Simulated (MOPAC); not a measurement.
# Frequency calculation of CH3Cl3Sn (part 1 of 2)

System: CH3Cl3Sn, SMILES [CH3][Sn]([Cl])([Cl])[Cl].
Method: PM7, closed shell, dispersion built in (MOPAC 23.2.5).

The geometry was optimised with PM7.

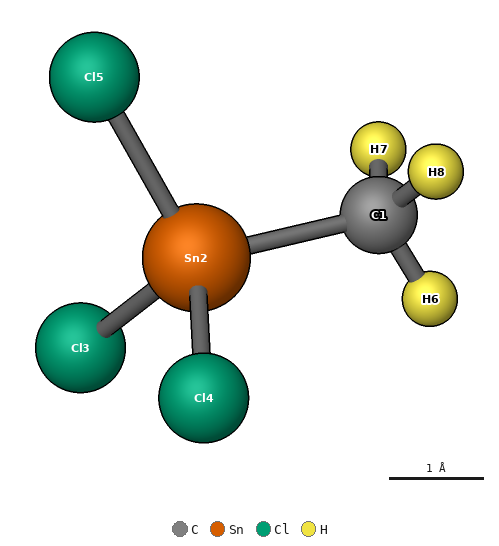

The input geometry (ball-and-stick view, seen at a tilt; atoms are numbered from 1 in the order of the input). Sticks mark near contacts. Bond lengths as drawn: Cl–Sn 2.32 Å, C–H 1.10 Å and C–Sn 2.10 Å.

**The input (run.mop)**
```
pm7 force thermo threads=1 aux(precision=6)
job CH3Cl3Sn

C     -0.825898 +1    -0.257900 +1     0.794799 +1
Sn     0.648709 +1     0.185981 +1    -0.632379 +1
Cl     2.500986 +1    -1.173269 +1    -0.330107 +1
Cl    -0.169680 +1    -0.152290 +1    -2.773751 +1
Cl     1.318259 +1     2.396250 +1    -0.442027 +1
H     -1.170198 +1    -1.296550 +1     0.724581 +1
H     -0.465052 +1    -0.115154 +1     1.820355 +1
H     -1.713837 +1     0.375633 +1     0.682966 +1
```

Launch command:
```bash
mopac run.mop
```

**What the program printed**
```
MOPAC v23.2.5
PM7 CALCULATION RESULTS

 *  PM7        - The PM7 Hamiltonian to be used
 *  FORCE      - FORCE CALCULATION SPECIFIED
 *  THREADS=1  - MULTI-THREADING NOT USED
 *  AUX        - OUTPUT AUXILIARY INFORMATION
 *  THERMO     - THERMODYNAMIC QUANTITIES TO BE CALCULATED
pm7 force thermo threads=1 aux(precision=6)
 job CH3Cl3Sn

   ATOM   CHEMICAL          X               Y               Z
  NUMBER   SYMBOL      (ANGSTROMS)     (ANGSTROMS)     (ANGSTROMS)

     1       C         -0.82589800  *  -0.25790000  *   0.79479900  *
     2      Sn          0.64870900  *   0.18598100  *  -0.63237900  *
     3      Cl          2.50098600  *  -1.17326900  *  -0.33010700  *
     4      Cl         -0.16968000  *  -0.15229000  *  -2.77375100  *
     5      Cl          1.31825900  *   2.39625000  *  -0.44202700  *
     6       H         -1.17019800  *  -1.29655000  *   0.72458100  *
     7       H         -0.46505200  *  -0.11515400  *   1.82035500  *
     8       H         -1.71383700  *   0.37563300  *   0.68296600  *

          CARTESIAN COORDINATES

    NO.       ATOM           X           Y           Z

     1         C         -0.8259     -0.2579      0.7948
     2        Sn          0.6487      0.1860     -0.6324
     3        Cl          2.5010     -1.1733     -0.3301
     4        Cl         -0.1697     -0.1523     -2.7738
     5        Cl          1.3183      2.3963     -0.4420
     6         H         -1.1702     -1.2966      0.7246
     7         H         -0.4651     -0.1152      1.8204
     8         H         -1.7138      0.3756      0.6830

           Empirical Formula: C H3 Sn Cl3  =     8 atoms

      MOLECULAR POINT GROUP   :   C3v

      RHF CALCULATION, NO. OF DOUBLY OCCUPIED LEVELS = 16

 ALL CONVERGERS ARE NOW FORCED ON
 SHIFT=10, PULAY ON, CAMP-KING ON
 AND ITERATION COUNTER RESET

          HEAT OF FORMATION =     -86.606268 KCALS/MOLE

          CARTESIAN COORDINATE DERIVATIVES

   NUMBER  ATOM         X            Y            Z

     1       C      0.001396     0.001351    -0.000778
     2      Sn      0.004485    -0.006831     0.008578
     3      Cl     -0.000373     0.013671     0.009037
     4      Cl      0.008183     0.002519    -0.005452
     5      Cl     -0.000955    -0.013095    -0.004687
     6       H     -0.003257    -0.007358    -0.009339
     7       H     -0.003690     0.011155    -0.006649
     8       H     -0.005791    -0.001418     0.009284

 DIPOLE           X         Y         Z       TOTAL
 POINT-CHG.    -3.746    -0.000     0.000     3.746
 HYBRID         0.136     0.000    -0.000     0.136
 SUM           -3.610     0.000    -0.000     3.610

          GRADIENT NORM =   0.03416

          TIME FOR SCF CALCULATION =    0.40

          TIME FOR DERIVATIVES     =    0.00

          MOLECULAR WEIGHT =  240.08

          ROTATIONAL CONSTANTS IN CM(-1)

          A =    0.04412142   B =    0.04410307   C =    0.03339999

           PRINCIPAL MOMENTS OF INERTIA IN UNITS OF 10**(-40)*GRAM-CM**2

          A =      634.4481   B =      634.7121   C =      838.1065

          ORIENTATION OF MOLECULE IN FORCE CALCULATION

    NO.       ATOM         X         Y         Z

     1          C      -2.3211    0.0000   -0.0000
     2         Sn      -0.2215    0.0000   -0.0000
     3         Cl       0.5866    2.1718   -0.0000
     4         Cl       0.5878   -1.0854    1.8806
     5         Cl       0.5867   -1.0865   -1.8805
     6          H      -2.7347    0.5005    0.8835
     7          H      -2.7346    0.5150   -0.8753
     8          H      -2.7348   -1.0154   -0.0083

    FIRST DERIVATIVES WILL BE USED IN THE CALCULATION OF SECOND DERIVATIVES

          ESTIMATED TIME TO COMPLETE CALCULATION =       19.12 SECONDS

    FOR POINT-GROUP C3v  THERE ARE   6 UNIQUE SYMMETRY FUNCTIONS.

 ALL CONVERGERS ARE NOW FORCED ON
 SHIFT=10, PULAY ON, CAMP-KING ON
 AND ITERATION COUNTER RESET

 ALL CONVERGERS ARE NOW FORCED ON
 SHIFT=10, PULAY ON, CAMP-KING ON
 AND ITERATION COUNTER RESET

 STEP:   1 TIME =     0.80 SECS, INTEGRAL =      0.80 TIME LEFT: 172798.80

 ALL CONVERGERS ARE NOW FORCED ON
 SHIFT=10, PULAY ON, CAMP-KING ON
 AND ITERATION COUNTER RESET

 STEP:   2 TIME =     0.41 SECS, INTEGRAL =      1.20 TIME LEFT: 172798.40

 ALL CONVERGERS ARE NOW FORCED ON
 SHIFT=10, PULAY ON, CAMP-KING ON
 AND ITERATION COUNTER RESET

 STEP:   3 TIME =     0.41 SECS, INTEGRAL =      1.61 TIME LEFT: 172797.99

 ALL CONVERGERS ARE NOW FORCED ON
 SHIFT=10, PULAY ON, CAMP-KING ON
 AND ITERATION COUNTER RESET

 ALL CONVERGERS ARE NOW FORCED ON
 SHIFT=10, PULAY ON, CAMP-KING ON
 AND ITERATION COUNTER RESET

 STEP:   4 TIME =     0.80 SECS, INTEGRAL =      2.41 TIME LEFT: 172797.19

 ALL CONVERGERS ARE NOW FORCED ON
 SHIFT=10, PULAY ON, CAMP-KING ON
 AND ITERATION COUNTER RESET

 ALL CONVERGERS ARE NOW FORCED ON
 SHIFT=10, PULAY ON, CAMP-KING ON
 AND ITERATION COUNTER RESET

 STEP:   5 TIME =     0.79 SECS, INTEGRAL =      3.20 TIME LEFT: 172796.40

 ALL CONVERGERS ARE NOW FORCED ON
 SHIFT=10, PULAY ON, CAMP-KING ON
 AND ITERATION COUNTER RESET

 STEP:   6 TIME =     0.41 SECS, INTEGRAL =      3.62 TIME LEFT: 172795.98

 ALL CONVERGERS ARE NOW FORCED ON
 SHIFT=10, PULAY ON, CAMP-KING ON
 AND ITERATION COUNTER RESET

 ALL CONVERGERS ARE NOW FORCED ON
 SHIFT=10, PULAY ON, CAMP-KING ON
 AND ITERATION COUNTER RESET

 STEP:   7 TIME =     0.79 SECS, INTEGRAL =      4.41 TIME LEFT: 172795.20

 ALL CONVERGERS ARE NOW FORCED ON
 SHIFT=10, PULAY ON, CAMP-KING ON
 AND ITERATION COUNTER RESET

 ALL CONVERGERS ARE NOW FORCED ON
 SHIFT=10, PULAY ON, CAMP-KING ON
 AND ITERATION COUNTER RESET

 STEP:   8 TIME =     0.80 SECS, INTEGRAL =      5.20 TIME LEFT: 172794.40

 ALL CONVERGERS ARE NOW FORCED ON
 SHIFT=10, PULAY ON, CAMP-KING ON
 AND ITERATION COUNTER RESET

 STEP:   9 TIME =     0.41 SECS, INTEGRAL =      5.62 TIME LEFT: 172793.98
 STEP:  10                       INTEGRAL =      5.62 TIME LEFT: 172793.98
 STEP:  11                       INTEGRAL =      5.62 TIME LEFT: 172793.98
 STEP:  12                       INTEGRAL =      5.62 TIME LEFT: 172793.98
 STEP:  13                       INTEGRAL =      5.62 TIME LEFT: 172793.98
 STEP:  14                       INTEGRAL =      5.62 TIME LEFT: 172793.98
 STEP:  15                       INTEGRAL =      5.62 TIME LEFT: 172793.98

 ALL CONVERGERS ARE NOW FORCED ON
 SHIFT=10, PULAY ON, CAMP-KING ON
 AND ITERATION COUNTER RESET

 ALL CONVERGERS ARE NOW FORCED ON
 SHIFT=10, PULAY ON, CAMP-KING ON
 AND ITERATION COUNTER RESET

 STEP:  16 TIME =     0.84 SECS, INTEGRAL =      6.45 TIME LEFT: 172793.15

 ALL CONVERGERS ARE NOW FORCED ON
 SHIFT=10, PULAY ON, CAMP-KING ON
 AND ITERATION COUNTER RESET

 STEP:  17 TIME =     0.41 SECS, INTEGRAL =      6.87 TIME LEFT: 172792.73

 ALL CONVERGERS ARE NOW FORCED ON
 SHIFT=10, PULAY ON, CAMP-KING ON
 AND ITERATION COUNTER RESET

 ALL CONVERGERS ARE NOW FORCED ON
 SHIFT=10, PULAY ON, CAMP-KING ON
 AND ITERATION COUNTER RESET

 STEP:  18 TIME =     0.82 SECS, INTEGRAL =      7.69 TIME LEFT: 172791.91
 STEP:  19                       INTEGRAL =      7.69 TIME LEFT: 172791.91
 STEP:  20                       INTEGRAL =      7.69 TIME LEFT: 172791.91
 STEP:  21                       INTEGRAL =      7.69 TIME LEFT: 172791.91
 STEP:  22                       INTEGRAL =      7.69 TIME LEFT: 172791.91
 STEP:  23                       INTEGRAL =      7.69 TIME LEFT: 172791.91
 STEP:  24                       INTEGRAL =      7.69 TIME LEFT: 172791.91

(To convert to Hartree/Bohr^2, multiply by (10^(-21) x N x a0^2)/(4.184 x 627.51) =  0.0642)

           FORCE MATRIX IN MILLIDYNES/ANGSTROM

                  C  1      Sn  2      Cl  3      Cl  4      Cl  5       H  6
 ------------------------------------------------------------------------------
     C    1   9.514934
    Sn    2   2.225950   7.143117
    Cl    3   0.108208   2.639172   2.733368
    Cl    4   0.108150   2.639344   0.085766   2.733368
    Cl    5   0.108325   2.639279   0.085629   0.085766   2.733368
     H    6   3.497548   0.426211   0.016871   0.017061   0.017888   4.089649
     H    7   3.497244   0.426156   0.017071   0.017964   0.016957   0.461808
     H    8   3.497495   0.426087   0.017964   0.016957   0.017071   0.461725

                  H  7       H  8
 ------------------------------
     H    7   4.089649
     H    8   0.461808   4.089649

          HEAT OF FORMATION =     -86.606268 KCALS/MOLE

          ZERO POINT ENERGY      22.642 KCAL/MOL

           NORMAL COORDINATE ANALYSIS (Total motion = 1 Angstrom)

   Root No.       1         2         3         4         5         6         7         8

                 1 A2      1 E       1 E       1 A1      2 E       2 E       2 A1      3 E

                  36.0      87.3      87.3     101.2     124.6     124.6     387.4     420.7

           1   -0.0000   -0.0001    0.0000    0.1052   -0.0000    0.0001   -0.0831    0.0000
           2   -0.0000    0.0349   -0.0798    0.0000    0.1436   -0.0829    0.0000   -0.0134
           3   -0.0000   -0.0801   -0.0349   -0.0000    0.0831    0.1432   -0.0000   -0.0062
           4   -0.0000   -0.0000    0.0000    0.1037    0.0000   -0.0000   -0.0547    0.0000
           5   -0.0000    0.0234   -0.0533    0.0000   -0.0227    0.0131   -0.0000   -0.1264
           6   -0.0000   -0.0536   -0.0233   -0.0001   -0.0131   -0.0226    0.0000   -0.0592
           7    0.0000   -0.0333    0.0762   -0.1307   -0.0424    0.0245    0.0728    0.1048
           8   -0.0000    0.0366   -0.0835    0.0899   -0.0078    0.0045    0.1898    0.2815
           9    0.0044    0.2264    0.0983    0.0001    0.0088    0.0152   -0.0001    0.0009
          10    0.0000    0.0829   -0.0093   -0.1305   -0.0001   -0.0489    0.0729   -0.0099
          11   -0.0038    0.0695    0.2066   -0.0450    0.0152    0.0044   -0.0949    0.0151
          12   -0.0022   -0.0650    0.1311    0.0780    0.0088   -0.0077    0.1644   -0.0220
          13   -0.0000   -0.0494   -0.0669   -0.1307    0.0424    0.0244    0.0728   -0.0950
          14    0.0038   -0.1993    0.0898   -0.0451    0.0037   -0.0154   -0.0949    0.1284
          15   -0.0022    0.0523   -0.1365   -0.0778   -0.0112    0.0037   -0.1644    0.2201
          16   -0.0002   -0.0094   -0.0126    0.1051    0.1059    0.0611   -0.0841    0.0930
          17    0.2849    0.0381   -0.0861   -0.0000    0.1886   -0.1089    0.0002    0.0320
          18   -0.1644   -0.0862   -0.0371   -0.0001    0.1089    0.1880    0.0001    0.0147
          19    0.0000    0.0155   -0.0017    0.1050   -0.0001   -0.1218   -0.0841    0.0097
          20   -0.2849    0.0373   -0.0864   -0.0001    0.1886   -0.1088    0.0001    0.0323
          21   -0.1645   -0.0859   -0.0378    0.0001    0.1091    0.1881   -0.0002    0.0152
          22    0.0002   -0.0063    0.0144    0.1051   -0.1058    0.0612   -0.0841   -0.1027
          23   -0.0000    0.0374   -0.0856    0.0001    0.1884   -0.1087   -0.0002    0.0317
          24    0.3290   -0.0867   -0.0378   -0.0000    0.1092    0.1881   -0.0000    0.0152

   Root No.       9        10        11        12        13        14        15        16

                 3 E       3 A1      4 E       4 E       5 E       5 E       4 A1      6 E

                 420.7     626.2     777.3     777.3    1259.2    1259.2    1290.4    2650.6

           1   -0.0000    0.2532    0.0001   -0.0000    0.0000   -0.0000   -0.0672   -0.0000
           2    0.0059    0.0001   -0.0407   -0.0551   -0.0354   -0.0348   -0.0000   -0.0114
           3   -0.0126   -0.0001    0.0529   -0.0423    0.0348   -0.0354    0.0000   -0.0516
           4   -0.0001   -0.0332   -0.0000    0.0000   -0.0000    0.0000   -0.0004   -0.0000
           5    0.0555   -0.0000    0.0030    0.0040    0.0002    0.0002   -0.0000   -0.0000
           6   -0.1185    0.0000   -0.0039    0.0031   -0.0002    0.0002    0.0000   -0.0001
           7   -0.0460    0.0018    0.0006    0.0009    0.0001    0.0001    0.0000   -0.0000
           8   -0.1235    0.0041   -0.0008   -0.0012   -0.0001   -0.0001    0.0001    0.0000
           9    0.0018   -0.0000    0.0004   -0.0003    0.0000   -0.0000    0.0000   -0.0000
          10    0.1084    0.0018   -0.0010    0.0001   -0.0001    0.0000    0.0000    0.0000
          11   -0.1449   -0.0020   -0.0007   -0.0004   -0.0001    0.0000   -0.0001   -0.0000
          12    0.2513    0.0035    0.0012   -0.0004    0.0001   -0.0001    0.0001   -0.0000
          13   -0.0621    0.0018    0.0004   -0.0010    0.0000   -0.0001    0.0000   -0.0000
          14    0.0819   -0.0020   -0.0001   -0.0009   -0.0000   -0.0001   -0.0000    0.0000
          15    0.1452   -0.0036    0.0007   -0.0011    0.0000   -0.0001   -0.0001   -0.0000
          16    0.0608    0.2333   -0.1665    0.4181    0.0307   -0.1202    0.2834   -0.1869
          17   -0.0143    0.0034    0.0413    0.0916    0.3851    0.0611    0.0638    0.2230
          18    0.0299    0.0057   -0.0815    0.0920   -0.2007   -0.1186    0.1101    0.3715
          19   -0.1058    0.2333    0.4312   -0.0591   -0.1193    0.0331    0.2833    0.1451
          20   -0.0139    0.0034    0.0744    0.0652    0.0678    0.3844    0.0638   -0.1824
          21    0.0298   -0.0059   -0.1072    0.0582    0.1222    0.1990   -0.1105    0.2819
          22    0.0451    0.2333   -0.2649   -0.3590    0.0882    0.0872    0.2834    0.0422
          23   -0.0139   -0.0066    0.0795    0.1078   -0.0531   -0.0523   -0.1273    0.0978
          24    0.0301   -0.0001   -0.0656    0.0528   -0.3141    0.3201   -0.0002   -0.0246

   Root No.      17        18

                 6 E       5 A1

                2650.6    2757.4

           1    0.0000   -0.0248
           2   -0.0505   -0.0000
           3    0.0111    0.0000
           4    0.0000   -0.0004
           5   -0.0001   -0.0000
           6    0.0000    0.0000
           7    0.0000    0.0000
           8   -0.0000    0.0001
           9    0.0000   -0.0000
          10   -0.0000    0.0000
          11   -0.0000   -0.0000
          12   -0.0000    0.0001
          13   -0.0000    0.0000
          14   -0.0000   -0.0001
          15    0.0000   -0.0000
          16   -0.0579    0.1133
          17    0.0468   -0.1521
          18    0.1280   -0.2637
          19   -0.1297    0.1137
          20    0.1342   -0.1522
          21   -0.2687    0.2635
          22    0.1872    0.1133
          23    0.4342    0.3044
          24    0.0052   -0.0000

           MASS-WEIGHTED COORDINATE ANALYSIS (NORMAL COORDINATES)

   Root No.       1         2         3         4         5         6         7         8

                 1 A2      1 E       1 E       1 A1      2 E       2 E       2 A1      3 E

                  36.0      87.3      87.3     101.2     124.6     124.6     387.4     420.7

           1   -0.0000   -0.0001    0.0000    0.1796   -0.0000    0.0005   -0.1307    0.0000
           2   -0.0000    0.0565   -0.1298    0.0000    0.5841   -0.3375    0.0000   -0.0162
           3   -0.0000   -0.1296   -0.0566   -0.0001    0.3375    0.5841   -0.0000   -0.0076
           4   -0.0000   -0.0002    0.0000    0.5568    0.0000   -0.0003   -0.2704    0.0001
           5   -0.0000    0.1189   -0.2725    0.0002   -0.2898    0.1675   -0.0001   -0.4813
           6   -0.0000   -0.2725   -0.1189   -0.0004   -0.1675   -0.2898    0.0001   -0.2254
           7    0.0000   -0.0924    0.2127   -0.3834   -0.2962    0.1714    0.1966    0.2182
           8   -0.0000    0.1017   -0.2332    0.2638   -0.0546    0.0315    0.5130    0.5857
           9    0.0454    0.6297    0.2745    0.0002    0.0615    0.1062   -0.0001    0.0019
          10    0.0000    0.2304   -0.0260   -0.3829   -0.0002   -0.3423    0.1969   -0.0207
          11   -0.0393    0.1933    0.5769   -0.1321    0.1065    0.0312   -0.2564    0.0313
          12   -0.0227   -0.1807    0.3661    0.2288    0.0615   -0.0542    0.4442   -0.0459
          13   -0.0000   -0.1374   -0.1868   -0.3834    0.2964    0.1710    0.1967   -0.1976
          14    0.0393   -0.5542    0.2510   -0.1322    0.0259   -0.1078   -0.2565    0.2673
          15   -0.0227    0.1454   -0.3812   -0.2283   -0.0779    0.0259   -0.4443    0.4580
          16   -0.0004   -0.0044   -0.0059    0.0520    0.1247    0.0722   -0.0383    0.0326
          17    0.4985    0.0179   -0.0405   -0.0000    0.2222   -0.1284    0.0001    0.0112
          18   -0.2877   -0.0404   -0.0174   -0.0001    0.1282    0.2221    0.0001    0.0052
          19    0.0000    0.0073   -0.0008    0.0519   -0.0000   -0.1438   -0.0383    0.0034
          20   -0.4984    0.0175   -0.0407   -0.0000    0.2223   -0.1284    0.0001    0.0113
          21   -0.2878   -0.0403   -0.0178    0.0000    0.1284    0.2222   -0.0001    0.0053
          22    0.0004   -0.0030    0.0068    0.0520   -0.1247    0.0722   -0.0383   -0.0360
          23   -0.0001    0.0175   -0.0403    0.0001    0.2220   -0.1283   -0.0001    0.0111
          24    0.5756   -0.0407   -0.0178   -0.0000    0.1285    0.2222   -0.0000    0.0053

   Root No.       9        10        11        12        13        14        15        16

                 3 E       3 A1      4 E       4 E       5 E       5 E       4 A1      6 E

                 420.7     626.2     777.3     777.3    1259.2    1259.2    1290.4    2650.6
```

The MOPAC run behind this (8 atoms in its input) took 8.4 s of wall time on one thread of Intel Xeon Platinum 8559C (Emerald Rapids). The host was shared with other jobs, which can slow a run.
